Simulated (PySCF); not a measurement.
# Atomic calculation, with input and output: Nb

System: Nb, configuration 1s2 2s2 2p6 3s2 3p6 3d10 4s2 4p6 4d3 5s2, multiplicity 4.
Method: unrestricted LDA, aug-cc-pVTZ-DK, spin-free X2C-1e, Gaussian nucleus (PySCF).

### Input
```python
from pyscf import gto, scf, dft, mp, cc
import basis_set_exchange as bse
mol = gto.M(atom="Nb 0 0 0", charge=0, spin=3, symmetry="D2h",
            basis=gto.basis.parse(bse.get_basis("aug-cc-pVTZ-DK", elements=["Nb"], fmt="nwchem")),
            nucmod="G")
mf = dft.UKS(mol, xc="LDA,VWN").sfx2c1e()
mf.irrep_nelec = {'Ag': (7, 7), 'B1g': (2, 1), 'B2g': (2, 1), 'B3g': (2, 1), 'B1u': (3, 3), 'B2u': (3, 3), 'B3u': (3, 3)}
mf.kernel()
```

The script is an equivalent of what the driver set up; the driver started from orbitals of its own, so the log can be shorter than this script's would be, and it computed the properties (radii, ⟨L²⟩, response) afterwards. It held the occupations shell by shell, which the script's counts by irreducible representation don't always enforce.

### Log (extracts)
```
damping factor = 0
level_shift factor = 0
DIIS = <class 'pyscf.scf.diis.CDIIS'>
diis_start_cycle = 1
diis_space = 10
diis_damp = 0
SCF conv_tol = 1e-09
SCF conv_tol_grad = None
number electrons alpha = 22  beta = 19
XC functionals = LDA,VWN
    P. A. M. Dirac.,  Math. Proc. Cambridge Philos. Soc. 26, 376 (1930)
    F. Bloch.,  Z. Phys. 57, 545 (1929)
    S. H. Vosko, L. Wilk, and M. Nusair.,  Can. J. Phys. 58, 1200 (1980)
cycle= 1 E= -3814.61551491475  delta_E= -0.0191  |g|= 0.0607  |ddm|= 1.06
cycle= 2 E= -3814.61586593815  delta_E= -0.000351  |g|= 0.0178  |ddm|= 0.136
cycle= 3 E= -3814.61590751986  delta_E= -4.16e-05  |g|= 0.00148  |ddm|= 0.0393
cycle= 4 E= -3814.61590862209  delta_E= -1.1e-06  |g|= 0.000585  |ddm|= 0.00297
cycle= 5 E= -3814.61590872943  delta_E= -1.07e-07  |g|= 5.55e-05  |ddm|= 0.00146
cycle= 6 E= -3814.61590873193  delta_E= -2.5e-09  |g|= 1.19e-06  |ddm|= 0.00013
cycle= 7 E= -3814.61590873193  delta_E= 1.82e-12  |g|= 4.78e-07  |ddm|= 1.02e-05
converged SCF energy = -3814.61590873193  <S^2> = 3.756257  2S+1 = 4.0031273
```

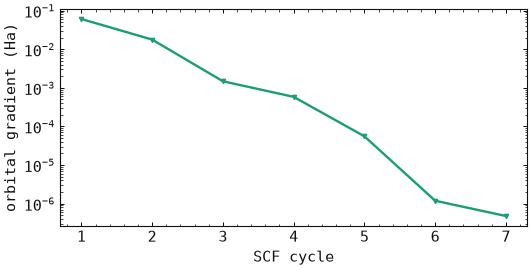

**Figure 1.** Convergence: orbital gradient against the SCF cycle. The residual falls at every step. It goes from 0.061 to 4.8×10⁻⁷ in 7 steps.

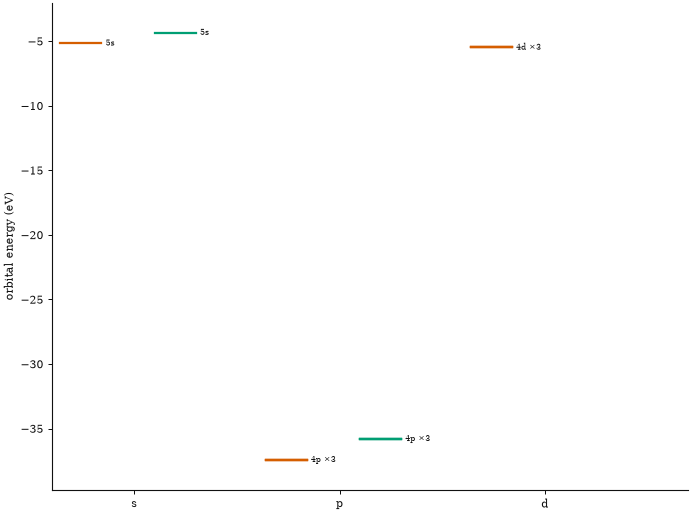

**Figure 2.** Orbital energies of the mean field, from the top down to −37.4 eV, by angular momentum, α spin at the left of each column and β at the right; ×n counts the orbitals under one label. Empty levels that the record names by l alone aren't drawn. The highest filled orbital is 5s β at −4.35 eV, the lowest empty one d α at −5.22 eV.

### Results in brief

- outcome: converged
- total energy: −3814.6159 hartree
- ⟨S²⟩: 3.756
- ⟨L²⟩: 12.00
- SCF iterations: 7
- hardware: 1 CPU thread, shared host
- CPU time: 1.7 s (integrals apart)

### Notes

The driver held the occupations shell by shell, and empty d levels lie below the filled 5s. The script shown fixes the counts by irreducible representation only, so by itself it can fall to another configuration. This is not the ground configuration of the species.
